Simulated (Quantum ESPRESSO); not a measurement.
# Carriers in GaN (4H polytype, cell built by hand), part 5 of 7

Aim: where do the bands of GaN (4H polytype, cell built by hand) have their extrema, how heavy are electrons and holes, and what Seebeck coefficient follows?

Quantum ESPRESSO 7.5; DFT PBEsol, scalar-relativistic, plane waves, GBRV ultrasoft pseudopotentials.

So far, gap on the ground-state mesh (eV): step 2 (a first look on a coarse mesh) 1.74; step 3 (relaxation) 1.82. The relaxed cell has a = 3.180, c = 10.374 Å (conventional setting).

### Step 6. Bands along a path

Eigenvalues along a path through the zone show the dispersion between the points of the mesh.

A path through the symmetry points, for the eye.

Contents of bands.in:

```
&CONTROL
  verbosity = 'high'
  calculation = 'bands'
  prefix      = 'x'
  outdir      = './tmp'
  pseudo_dir  = './pseudo'
/
&SYSTEM
  nbnd = 62
  ibrav       = 0
  nat         = 8
  ntyp        = 2
  ecutwfc     = 45.0
  ecutrho     = 270.0
  occupations = 'fixed'
/
&ELECTRONS
  diago_full_acc = .true.
  diago_thr_init = 1.0d-9
  conv_thr         = 1.0d-12
  mixing_beta      = 0.7
  electron_maxstep = 100
/
ATOMIC_SPECIES
 Ga     69.7230  Ga.upf
 N      14.0070  N.upf
CELL_PARAMETERS angstrom
     3.179877514    0.000000000    0.000000000
    -1.589938757    2.753854708    0.000000000
     0.000000000    0.000000000   10.374383740
ATOMIC_POSITIONS crystal
 Ga     0.666666667   0.333333333  -0.000055370
 Ga     0.000000000   0.000000000   0.249673465
 Ga     0.333333333   0.666666667   0.499944630
 Ga     0.000000000   0.000000000   0.749673465
 N      0.666666667   0.333333333   0.187770782
 N      0.000000000   0.000000000   0.437611123
 N      0.333333333   0.666666667   0.687770782
 N      0.000000000   0.000000000   0.937611123
K_POINTS crystal
 75
   0.000000000  0.000000000  0.000000000 1
   0.062500000  0.000000000  0.000000000 1
   0.125000000  0.000000000  0.000000000 1
   0.187500000  0.000000000  0.000000000 1
   0.250000000  0.000000000  0.000000000 1
   0.312500000  0.000000000  0.000000000 1
   0.375000000  0.000000000  0.000000000 1
   0.437500000  0.000000000  0.000000000 1
      [... 67 more points cut here ...]
```

Launch:

```console
$ OMP_NUM_THREADS=1 mpirun -n 4 pw.x -nk 4 -in bands.in > bands.out
```

The log of the run:

```text
[banner, memory and clock lines left out]
Program PWSCF v.7.5

     Atomic positions and unit cell read from directory:
     ./tmp/x.save/

     Message from routine setup:
     using ibrav=0 with symmetry is DISCOURAGED, use correct ibrav instead

     G-vector sticks info

     bravais-lattice index     =            0
     lattice parameter (alat)  =       6.0091  a.u.
     unit-cell volume          =     613.0704 (a.u.)^3
     number of atoms/cell      =            8
     number of atomic types    =            2
     number of electrons       =        96.00
     number of Kohn-Sham states=           62
     kinetic-energy cutoff     =      45.0000  Ry
     charge density cutoff     =     270.0000  Ry
     Exchange-correlation= SLA  PW   PSX  PSC
                           (   1   4  10   8   0   0   0)

     celldm(1)=   6.009098  celldm(2)=   0.000000  celldm(3)=   0.000000
     celldm(4)=   0.000000  celldm(5)=   0.000000  celldm(6)=   0.000000

     crystal axes: (cart. coord. in units of alat)
               a(1) = (   1.000000   0.000000   0.000000 )
               a(2) = (  -0.500000   0.866025   0.000000 )
               a(3) = (   0.000000   0.000000   3.262510 )

     reciprocal axes: (cart. coord. in units 2 pi/alat)
               b(1) = (  1.000000  0.577350 -0.000000 )
               b(2) = (  0.000000  1.154701  0.000000 )
               b(3) = (  0.000000 -0.000000  0.306512 )

     PseudoPot. # 1 for Ga read from file:
     ./pseudo/Ga.upf
     Pseudo is Ultrasoft + core correction, Zval = 19.0
     Using radial grid of  871 points,  6 beta functions with:
                l(1) =   0
                l(2) =   0
                l(3) =   1
                l(4) =   1
                l(5) =   2
                l(6) =   2
     Q(r) pseudized with  8 coefficients,  rinner =    1.250   1.250   1.250
                                                       1.250   1.250

     PseudoPot. # 2 for N  read from file:
     ./pseudo/N.upf
     Pseudo is Ultrasoft + core correction, Zval =  5.0
     Using radial grid of  729 points,  4 beta functions with:
                l(1) =   0
                l(2) =   0
                l(3) =   1
                l(4) =   1
     Q(r) pseudized with  8 coefficients,  rinner =    0.900   0.900   0.900

     atomic species   valence    mass     pseudopotential
     Ga               19.00    69.72300     Ga( 1.00)
     N                 5.00    14.00700     N ( 1.00)

     12 Sym. Ops. (no inversion) found ( 6 have fractional translation)

   Cartesian axes

     site n.     atom                  positions (alat units)
         1        Ga     tau(   1) = (   0.5000000   0.2886751  -0.0001806  )
         2        Ga     tau(   2) = (   0.0000000   0.0000000   0.8145623  )
         3        Ga     tau(   3) = (  -0.0000000   0.5773503   1.6310746  )
         4        Ga     tau(   4) = (   0.0000000   0.0000000   2.4458175  )
         5        N      tau(   5) = (   0.5000000   0.2886751   0.6126041  )
         6        N      tau(   6) = (   0.0000000   0.0000000   1.4277109  )
         7        N      tau(   7) = (  -0.0000000   0.5773503   2.2438594  )
         8        N      tau(   8) = (   0.0000000   0.0000000   3.0589661  )

   Crystallographic axes

     site n.     atom                  positions (cryst. coord.)
         1        Ga     tau(   1) = (  0.6666667  0.3333333 -0.0000554  )
         2        Ga     tau(   2) = (  0.0000000  0.0000000  0.2496735  )
         3        Ga     tau(   3) = (  0.3333333  0.6666667  0.4999446  )
         4        Ga     tau(   4) = (  0.0000000  0.0000000  0.7496735  )
         5        N      tau(   5) = (  0.6666667  0.3333333  0.1877708  )
         6        N      tau(   6) = (  0.0000000  0.0000000  0.4376111  )
         7        N      tau(   7) = (  0.3333333  0.6666667  0.6877708  )
         8        N      tau(   8) = (  0.0000000  0.0000000  0.9376111  )

     number of k points=    75
                       cart. coord. in units 2pi/alat
        k(    1) = (   0.0000000   0.0000000   0.0000000), wk =   0.0266667
        k(    2) = (   0.0625000   0.0360844   0.0000000), wk =   0.0266667
        k(    3) = (   0.1250000   0.0721688   0.0000000), wk =   0.0266667
        k(    4) = (   0.1875000   0.1082532   0.0000000), wk =   0.0266667
        k(    5) = (   0.2500000   0.1443376   0.0000000), wk =   0.0266667
        k(    6) = (   0.3125000   0.1804220   0.0000000), wk =   0.0266667
        [...]

                       cryst. coord.
        k(    1) = (   0.0000000   0.0000000   0.0000000), wk =   0.0266667
        k(    2) = (   0.0625000   0.0000000   0.0000000), wk =   0.0266667
        k(    3) = (   0.1250000   0.0000000   0.0000000), wk =   0.0266667
        k(    4) = (   0.1875000   0.0000000   0.0000000), wk =   0.0266667
        k(    5) = (   0.2500000   0.0000000   0.0000000), wk =   0.0266667
        k(    6) = (   0.3125000   0.0000000   0.0000000), wk =   0.0266667
        [...]

     Dense  grid:    46003 G-vectors     FFT dimensions: (  32,  32, 108)

     Smooth grid:    24953 G-vectors     FFT dimensions: (  25,  25,  90)

     Dynamical RAM for                 wfc:       2.96 MB

     Dynamical RAM for     wfc (w. buffer):       2.96 MB

     Dynamical RAM for           str. fact:       1.40 MB

     Dynamical RAM for           local pot:       0.00 MB

     Dynamical RAM for          nlocal pot:       4.96 MB

     Dynamical RAM for                qrad:       2.64 MB

     Dynamical RAM for          rho,v,vnew:       4.64 MB

     Dynamical RAM for           G-vectors:       2.82 MB

     Dynamical RAM for          h,s,v(r/c):       0.70 MB

     Dynamical RAM for          <psi|beta>:       0.10 MB

     Dynamical RAM for                 psi:       5.91 MB

     Dynamical RAM for                hpsi:       5.91 MB

     Dynamical RAM for                spsi:       5.91 MB

     Dynamical RAM for      wfcinit/wfcrot:       6.00 MB

     Dynamical RAM for           addusdens:      33.87 MB

     Check: negative core charge=   -0.000001

     The potential is recalculated from file :
     ./tmp/x.save/charge-density

     Starting wfcs are   64 randomized atomic wfcs

     Band Structure Calculation
     Davidson diagonalization with overlap

     Computing kpt #:     1  of    19 on this pool

     Computing kpt #:     2  of    19 on this pool

     Computing kpt #:     3  of    19 on this pool

     Computing kpt #:     4  of    19 on this pool

     Computing kpt #:     5  of    19 on this pool

     Computing kpt #:     6  of    19 on this pool

     Computing kpt #:     7  of    19 on this pool

     Computing kpt #:     8  of    19 on this pool

     Computing kpt #:     9  of    19 on this pool

     Computing kpt #:    10  of    19 on this pool

     Computing kpt #:    11  of    19 on this pool

     Computing kpt #:    12  of    19 on this pool

     Computing kpt #:    13  of    19 on this pool

     Computing kpt #:    14  of    19 on this pool

     Computing kpt #:    15  of    19 on this pool

     Computing kpt #:    16  of    19 on this pool

     Computing kpt #:    17  of    19 on this pool

     Computing kpt #:    18  of    19 on this pool

     Computing kpt #:    19  of    19 on this pool

     ethr =  1.00E-09,  avg # of iterations = 31.6

     End of band structure calculation

          k = 0.0000 0.0000 0.0000 (  3089 PWs)   bands (ev):

   -81.6843 -81.6843 -81.6843 -81.6839 -81.6839 -81.6837 -81.6571 -81.6570
   -81.6540 -81.6540 -81.6540 -81.6540  -5.1802  -4.6054  -4.5915  -4.2101
    -2.5874  -2.5807  -2.5807  -2.5560  -2.5560  -2.5168  -2.5168  -2.5040
    -2.5040  -2.2779  -2.2779  -2.2725  -2.2725  -2.2450  -2.2318  -2.2243
    -2.2243  -2.2045  -2.2045  -0.9786   3.6630   6.9326   6.9459   9.8101
     9.8101  10.2763  10.2763  10.3136  10.3136  10.8070  10.8305  10.8305
    12.6461  14.8197  15.1335  15.2439  19.2101  19.5468  19.7003  20.8566
    20.8566  20.9101  20.9101  21.3060  21.7649  21.7649

          k = 0.0625 0.0361 0.0000 (  3129 PWs)   bands (ev):

   -81.6845 -81.6845 -81.6844 -81.6844 -81.6842 -81.6839 -81.6573 -81.6572
   -81.6544 -81.6544 -81.6543 -81.6543  -5.1395  -4.5787  -4.5654  -4.1988
    -2.5835  -2.5748  -2.5693  -2.5516  -2.5487  -2.5137  -2.5096  -2.5013
    -2.4956  -2.3072  -2.2828  -2.2786  -2.2718  -2.2685  -2.2248  -2.2133
    -2.2034  -2.1904  -2.1672  -0.9496   3.7199   6.9284   6.9433   9.5107
     9.7219  10.0354  10.0793  10.2149  10.2493  10.4318  10.7690  10.7958
    13.0223  15.0237  15.3257  15.5034  19.0723  19.4253  19.5136  20.6395
    20.7766  20.9383  21.0432  21.3446  21.6161  21.7745

          k = 0.1250 0.0722 0.0000 (  3165 PWs)   bands (ev):

   -81.6849 -81.6848 -81.6847 -81.6845 -81.6845 -81.6842 -81.6576 -81.6573
   -81.6549 -81.6547 -81.6546 -81.6545  -5.0233  -4.5050  -4.4932  -4.1684
[...]
20.4733  21.1640  21.2242  21.3904  21.4414  21.8654

          k = 0.1875 0.1083 0.0000 (  3151 PWs)   bands (ev):

[...]
14.4022  15.8293  15.9992  16.7786  18.3365  18.4778  18.7665  19.7103
    20.3061  21.0318  21.3618  21.4133  21.8594  22.1916

     [... levels at further points cut ...]
          k = 0.3333 0.5774 0.0000 (  3132 PWs)   bands (ev):

   -81.6853 -81.6851 -81.6851 -81.6851 -81.6844 -81.6844 -81.6575 -81.6575
   -81.6552 -81.6552 -81.6550 -81.6550  -4.0911  -4.0459  -4.0459  -4.0447
    -2.5166  -2.5166  -2.4444  -2.4202  -2.4202  -2.3542  -2.3485  -2.3485
    -2.3240  -2.3041  -2.3041  -2.2670  -2.2670  -2.2600  -2.2280  -2.2280
    -0.5241  -0.5095  -0.4825  -0.4825   4.5981   4.7833   4.7833   5.4361
     5.9587   5.9587   7.4769   7.4769   7.7813   8.6166   8.6166   9.3126
    16.6781  16.6781  17.1839  17.6226  17.6226  18.6483  18.7447  18.7447
    19.8727  20.5886  21.0246  21.0246  22.9141  22.9141

     XML data file, pseudopotentials, collected wavefunctions
```

Run time: 55 s. Hardware: 4 MPI ranks of Arm Neoverse V1, shared host; peak memory 0.09 GiB.

The electronic bands at the labelled points (eV, zero at the Fermi or highest occupied level of the dense run; v1 is the highest filled band, c1 the lowest empty one):

```
    point     v4     v3     v2     v1    c1    c2    c3    c4
        Γ  -0.52  -0.02   0.00   0.00  1.82  3.99  4.30  4.41
        M  -1.95  -1.90  -1.31  -1.00  3.67  3.98  5.28  5.67
        K  -3.05  -2.21  -2.21  -1.52  5.85  5.85  6.35  6.79
        Γ  -0.52  -0.02   0.00   0.00  1.82  3.99  4.30  4.41
        A  -0.16  -0.16  -0.16  -0.16  2.98  2.98  4.44  4.44
        L  -1.92  -1.92  -1.30  -1.30  4.29  4.29  5.08  5.08
        H  -2.24  -2.24  -1.97  -1.97  5.41  5.41  7.15  7.15
        A  -0.16  -0.16  -0.16  -0.16  2.98  2.98  4.44  4.44
jump to L  -1.92  -1.92  -1.30  -1.30  4.29  4.29  5.08  5.08
        M  -1.95  -1.90  -1.31  -1.00  3.67  3.98  5.28  5.67
jump to H  -2.24  -2.24  -1.97  -1.97  5.41  5.41  7.15  7.15
        K  -3.05  -2.21  -2.21  -1.52  5.85  5.85  6.35  6.79
```

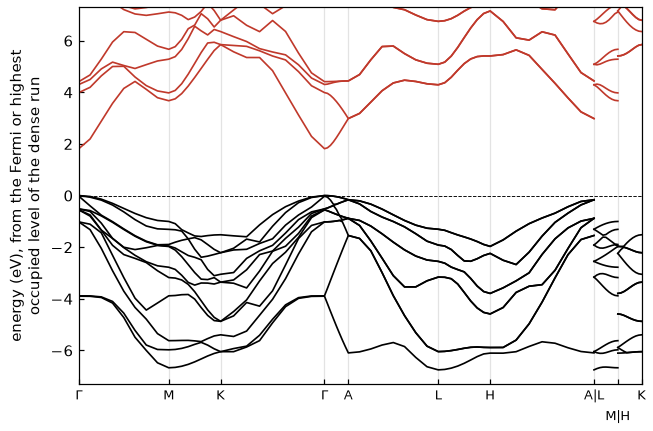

Electronic bands along the path; lines of filled and empty bands in two colours.

The path shows a direct gap of 1.82 eV (valence top at Γ, conduction bottom at Γ).

[end of part 5 of 7]

[Launcher and loader lines and one remark on files are left out of these logs.]

[Logs are printed without paths, hosts, clocks, repeated set-up lines and the standing remarks that a program may print on its own settings, such as how far it seeks lower states.]

[Hosts, paths, dates, database ids (printed as entryN), source tags and the programs' standing remarks are cut or masked in the printed files.]
